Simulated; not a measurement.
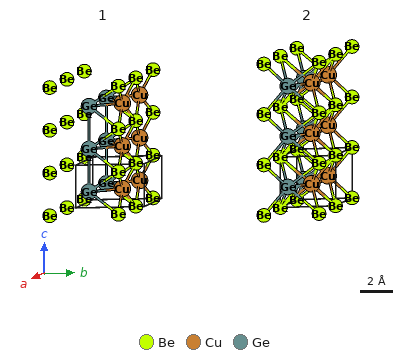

Two geometries of crystalline BeCuGe (a generated structure, set up in Amm2) (coarse preliminary run), drawn at one scale. One is the start of a relaxation, the other its converged end. A ball-and-stick model of the cell of the calculation, reduced to other axes, repeated 2 × 1 × 3 with one cell outlined, seen slightly off an axis. Lengths and directions refer to the drawn axes.

All numbers below come from an electronic-structure code, DFT PBE, scalar-relativistic, plane waves, PAW. (plane-wave cutoff 420 eV; k-point mesh 6 × 6 × 6; occupations gaussian; smearing width 0.1 eV; no spin polarisation; cell and atoms relaxed; force threshold 0.05 eV/Å; at most 80 steps)

> Which one is relaxed?

Structure 1 is the relaxed one. The Be atom moves most relative to the cell: 0.57 Å along [−1 −2 0]. By element the largest moves are Be 0.57 Å, Cu 0.44 Å, Ge 0.14 Å. The volume changes by +13.7 %, with a 3.617 → 3.791 Å (+4.8 %), b 3.624 → 4.447 Å (+22.7 %), c 3.266 → 2.766 Å (−15.3 %), γ 119.9° → 115.2°. Near-neighbour distances that change, for instance: Be–Cu 2.659 → 3.948 Å, Ge–Ge 3.266 → 2.766 Å, Be–Ge 2.652 → 3.118 Å, Cu–Ge 2.092 → 2.509 Å. Among the angles between lasting bonds that change: Cu–Be–Cu 133.7° → 164.2°, Cu–Ge–Cu 119.7° → 98.1°, Cu–Be–Cu 86.0° → 106.3°. The space group stays Amm2 (No. 38). The energy falls by 509 meV per atom in 16 accepted moves (20 points after the start). The largest force component goes from 0.029 to 0.013 eV/Å. Pressure: 29.53 GPa at the start and 0.09 GPa at the end. The line search rejected the trial steps at points 9, 13 of the run. The SCF was repeated twice at an unchanged geometry on a basis and grid sized afresh for the cell, which shifted the energy by 25.1 meV per atom at most. The run took about 70 core-seconds on a shared host.
